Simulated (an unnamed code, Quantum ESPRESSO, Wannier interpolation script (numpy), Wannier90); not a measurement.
# free-standing square Rh monolayer, spacing 3.069 A: anomalous Hall and Nernst conductivities from Wannier functions, part 2 of 3

Aim: the intrinsic anomalous Hall and Nernst conductivities of free-standing square Rh monolayer, spacing 3.069 A, and how far they are converged.

Quantum ESPRESSO and Wannier90; PBE, plane waves, spinors with spin–orbit coupling; Wannier interpolation.

So far. Step 2 (Self-consistent run): The run ends ferromagnetic, in the typed pattern.

**7. Check of the interpolation**

Level of this step: PBE plane-wave DFT on spinors with spin-orbit coupling, PseudoDojo norm-conserving fully relativistic potentials; Wannier interpolation (Wannier90).

Before any sum the model is held against the path.

w.win

```
(the same file with)
geninterp = true
```

Run with:

```sh
$ OMP_NUM_THREADS=1 postw90.x w > geninterp.out
```

Output:

```text
[excerpt: banners, tables of k-points and intermediate centres left out]
                                    SYSTEM
                                    ------
                              Lattice Vectors (Ang)
                    a_1     3.069000   0.000000   0.000000
                    a_2     0.000000   3.069000   0.000000
                    a_3     0.000000   0.000000  14.000000
                   Unit Cell Volume:     131.86265  (Ang^3)
                        Reciprocal-Space Vectors (Ang^-1)
                    b_1     2.047307   0.000000   0.000000
                    b_2     0.000000   2.047307   0.000000
                    b_3     0.000000   0.000000   0.448799
 *----------------------------------------------------------------------------*
 |   Site       Fractional Coordinate          Cartesian Coordinate (Ang)     |
 +----------------------------------------------------------------------------+
 | rh   1   0.00000   0.00000   0.50000   |    0.00000   0.00000   7.00000    |
 *----------------------------------------------------------------------------*
 *-------------------------------- POSTW90 -----------------------------------*
 |  Number of Wannier Functions               :                18             |
 |  Number of electrons per state             :                 1             |
 |  Scissor shift applied to conduction bands :             0.000             |
 |  Number of valence bands                   :       not defined             |
 |  Fermi energy (eV)                         :             0.000             |
 |  Output verbosity (1=low, 5=high)          :                 1             |
 |  Timing Level (1=low, 5=high)              :                 1             |
 |  Optimisation (0=memory, 3=speed)          :                 3             |
[... cut ...]
 *----------------------------------------------------------------------------*
 *----------------------------------------------------------------------------*
 *------------------------Generic Band Interpolation--------------------------*
 |  Compute Properties at given k-points      :                 T             |
 |  Calculate band gradients                  :                 F             |
 |  Write data into a single file             :                 T             |
 *----------------------------------------------------------------------------*
 *---------------------------------- K-MESH ----------------------------------*
 +----------------------------------------------------------------------------+
 |                    Distance to Nearest-Neighbour Shells                    |
 |                    ------------------------------------                    |
 |          Shell             Distance (Ang^-1)          Multiplicity         |
 |          -----             -----------------          ------------         |
 +----------------------------------------------------------------------------+
 | The b-vectors are chosen automatically                                     |
 | The following shells are used:                       1,  2                 |
 +----------------------------------------------------------------------------+
 |                        Shell   # Nearest-Neighbours                        |
 |                        -----   --------------------                        |
 |                          1               4                                 |
 |                          2               2                                 |
 +----------------------------------------------------------------------------+
 | Completeness relation is fully satisfied [Eq. (B1), PRB 56, 12847 (1997)]  |
 +----------------------------------------------------------------------------+
 |                  b_k Vectors (Ang^-1) and Weights (Ang^2)                  |
 |                  ----------------------------------------                  |
 |            No.         b_k(x)      b_k(y)      b_k(z)        w_b           |
 |            ---        --------------------------------     --------        |
 +----------------------------------------------------------------------------+
 |                           b_k Directions (Ang^-1)                          |
 |                           -----------------------                          |
 |            No.           x           y           z                         |
 |            ---        --------------------------------                     |
 +----------------------------------------------------------------------------+
 Reading restart information from file w.chk :
 written on   at 20:32:01 ... done
 *---------------------------------------------------------------------------*
 |                      Generic Band Interpolation routines                  |
 *---------------------------------------------------------------------------*
 |                                All done.                                  |
 *---------------------------------------------------------------------------*
 All done: postw90 exiting
```

Wannier model against the run's bands. Electronic bands along the path, in eV, zero at the Fermi level; # counts the bands kept:

| point | #6 | #7 | #8 | #9 | #10 | #11 | #12 | #13 |
| --- | --- | --- | --- | --- | --- | --- | --- | --- |
| Γ | -1.07 | -0.85 | -0.57 | -0.32 | 0.19 | 0.37 | 0.78 | 2.13 |
| X | -0.98 | -0.84 | -0.03 | 0.12 | 0.40 | 2.27 | 2.41 | 3.35 |
| M | -0.73 | -0.66 | 0.27 | 0.30 | 1.14 | 5.88 | 6.14 | 6.21 |
| Γ | -1.07 | -0.85 | -0.57 | -0.32 | 0.19 | 0.37 | 0.78 | 2.13 |

The same for DFT:

```csv
point,#6,#7,#8,#9,#10,#11,#12,#13
Γ,-1.07,-0.85,-0.57,-0.32,0.19,0.37,0.78,2.13
X,-0.98,-0.84,-0.03,0.12,0.40,2.23,2.38,3.30
M,-0.72,-0.66,0.27,0.32,1.16,5.49,5.75,5.80
Γ,-1.07,-0.85,-0.57,-0.32,0.19,0.37,0.78,2.13
```

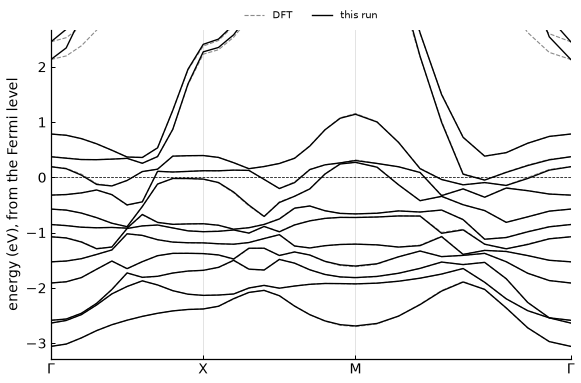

Electronic bands along the path; dashed: DFT.

Read from the output:

| Property | Result |
| --- | --- |
| miss along the path near the Fermi energy, r.m.s. | 0.0044 eV |
| miss along the path near the Fermi energy, largest | 0.0199 eV |

**8. Hall conductivity by postw90**

postw90 sums the same curvature point by point at zero temperature, here on a coarse mesh as a check of size and sign.

w.win

```
(the same file with)
berry = true
berry_task = ahc
berry_kmesh = 50 50 1
fermi_energy_min = -3.2422
fermi_energy_max = -1.2422
fermi_energy_step = 0.1
```

Run with:

```sh
$ OMP_NUM_THREADS=1 mpirun -n 2 postw90.x w > ahc.out
```

Output:

```text
[excerpt: banners, tables of k-points and intermediate centres left out]
                                    SYSTEM
                                    ------
                              Lattice Vectors (Ang)
                    a_1     3.069000   0.000000   0.000000
                    a_2     0.000000   3.069000   0.000000
                    a_3     0.000000   0.000000  14.000000
                   Unit Cell Volume:     131.86265  (Ang^3)
                        Reciprocal-Space Vectors (Ang^-1)
                    b_1     2.047307   0.000000   0.000000
                    b_2     0.000000   2.047307   0.000000
                    b_3     0.000000   0.000000   0.448799
 *----------------------------------------------------------------------------*
 |   Site       Fractional Coordinate          Cartesian Coordinate (Ang)     |
 +----------------------------------------------------------------------------+
 | rh   1   0.00000   0.00000   0.50000   |    0.00000   0.00000   7.00000    |
 *----------------------------------------------------------------------------*
 *-------------------------------- POSTW90 -----------------------------------*
 |  Number of Wannier Functions               :                18             |
 |  Number of electrons per state             :                 1             |
 |  Scissor shift applied to conduction bands :             0.000             |
 |  Number of valence bands                   :       not defined             |
 |  Fermi energy     :      21 steps from   -3.242 to   -1.242 eV             |
 |  Output verbosity (1=low, 5=high)          :                 1             |
 |  Timing Level (1=low, 5=high)              :                 1             |
 |  Optimisation (0=memory, 3=speed)          :                 3             |
[... cut ...]
 ==========   -33.3977    -0.2909   392.2823
 Fermi energy (ev):   -2.2422
  Points triggering refinement:    0( 0.00%)
 AHC (S/cm)       x          y          z
 ==========   -29.3531    -0.2444   442.7181
 Fermi energy (ev):   -2.1422
  Points triggering refinement:   16( 0.64%)
 AHC (S/cm)       x          y          z
 ==========   -25.0465    -0.1625   205.8920
 Fermi energy (ev):   -2.0422
  Points triggering refinement:   20( 0.80%)
 AHC (S/cm)       x          y          z
 ==========   -21.5208     0.0831   776.6147
 Fermi energy (ev):   -1.9422
  Points triggering refinement:    8( 0.32%)
 AHC (S/cm)       x          y          z
 ==========   -19.1506     0.1009   250.7736
 Fermi energy (ev):   -1.8422
  Points triggering refinement:    0( 0.00%)
 AHC (S/cm)       x          y          z
 ==========   -12.9710    -0.0070    95.8630
 Fermi energy (ev):   -1.7422
  Points triggering refinement:    0( 0.00%)
 AHC (S/cm)       x          y          z
 ==========   -13.9902    -0.0183    50.3113
 Fermi energy (ev):   -1.6422
  Points triggering refinement:    0( 0.00%)
 AHC (S/cm)       x          y          z
 ==========   -15.2592    -0.0199    42.6300
 Fermi energy (ev):   -1.5422
  Points triggering refinement:    0( 0.00%)
 AHC (S/cm)       x          y          z
 ==========   -15.6823    -0.0204    34.0485
 Fermi energy (ev):   -1.4422
  Points triggering refinement:    0( 0.00%)
 AHC (S/cm)       x          y          z
 ==========   -15.8625    -0.0185    28.1467
 Fermi energy (ev):   -1.3422
  Points triggering refinement:    0( 0.00%)
 AHC (S/cm)       x          y          z
 ==========   -15.7862    -0.0131    26.2591
 Fermi energy (ev):   -1.2422
  Points triggering refinement:    0( 0.00%)
 AHC (S/cm)       x          y          z
 ==========   -15.6291    -0.0090    21.3460
 All done: postw90 exiting
```

Hardware: 2 MPI ranks.

T = 0 K, mesh [50, 50, 1]. Anomalous Hall conductivity, xy against shift of the Fermi energy, zero at the Fermi energy typed for the model:

```
shift of the Fermi energy (eV)  anomalous Hall conductivity, xy (e²/h)
                        -1.000                                   -2.25
                        -0.900                                   -2.93
                        -0.800                                   -1.97
                        -0.700                                   -2.90
                        -0.600                                   -1.54
                        -0.500                                    -0.6
                        -0.400                                  -0.612
                        -0.300                                   0.282
                        -0.200                                   0.716
                        -0.100                                    1.42
                         0.000                                     1.6
                         0.100                                   0.744
                         0.200                                    2.81
                         0.300                                   0.906
                         0.400                                   0.347
                         0.500                                   0.182
                         0.600                                   0.154
                         0.700                                   0.123
                         0.800                                   0.102
                         0.900                                   0.095
                         1.000                                   0.077
```

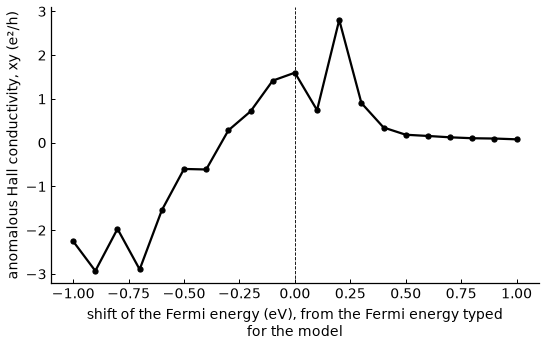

Anomalous Hall conductivity, xy against shift of the Fermi energy.

The scan is centred on the Fermi energy typed for the model. At zero temperature and on this coarse mesh it is a rough check: at zero shift it gives 1.600 against 1.308 from the script's dense sum.

[end of part 2 of 3]

[Logs and program files are shortened in this print: banners, set-up blocks, solver, clock and traceback lines can be left out without a mark of their own.]

[Logs are printed without paths, hosts, clocks, repeated set-up lines and the standing remarks that a program may print on its own settings, such as how far it seeks lower states.]

[Hosts, paths, dates, database ids (printed as entryN), source tags and the programs' standing remarks are cut or masked in the printed files.]

[Where a cell is said to come from a database of computed structures, the database is the Materials Project.]

[Lattice constants of own cells that a recipe calls measured were typed without a cited source.]

[This study's Quantum ESPRESSO runs used version 7.5.]
